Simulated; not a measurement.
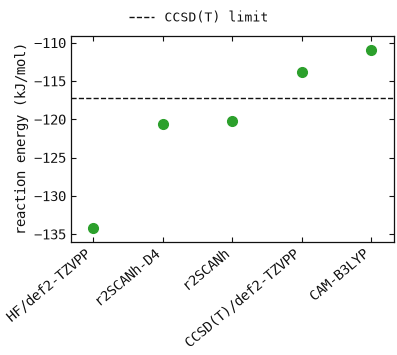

Electronic reaction energy of InN₂H₅O ([NH2][In]([NH2])[OH]) + HBr (Br) → InN₂H₄Br ([NH2][In]([NH2])[Br]) + H₂O (O) (SMILES in brackets) at several levels (functionals in def2-TZVPP unless a basis is named), isolated molecules at PBE0-D4 triple-zeta geometries, minima by their frequencies, no zero-point or thermal terms. The line is frozen-core CCSD(T) at the basis limit (MP2 extrapolated from triple and quadruple zeta, plus CCSD(T) less MP2 in a smaller set). No dispersion term is added to r2SCANh and CAM-B3LYP. The distance of CCSD(T)/def2-TZVPP to the limit includes basis error. Core potentials past Kr.

Q: Which level comes closest to the line (CCSD(T) limit), and which misses most?

A: Closest r2SCANh (−120.2 kJ/mol), against −117.2 kJ/mol; farthest HF/def2-TZVPP (−134.2 kJ/mol).

Q: What range do the values span, the line included?

A: From −134.2 kJ/mol (HF/def2-TZVPP) to −110.9 kJ/mol (CAM-B3LYP).

Note: no scalar relativity up to krypton; outer-core shells are correlated without core-valence functions, which makes the correlated values less sure; spin-orbit coupling is left out, and with In it can shift these values.
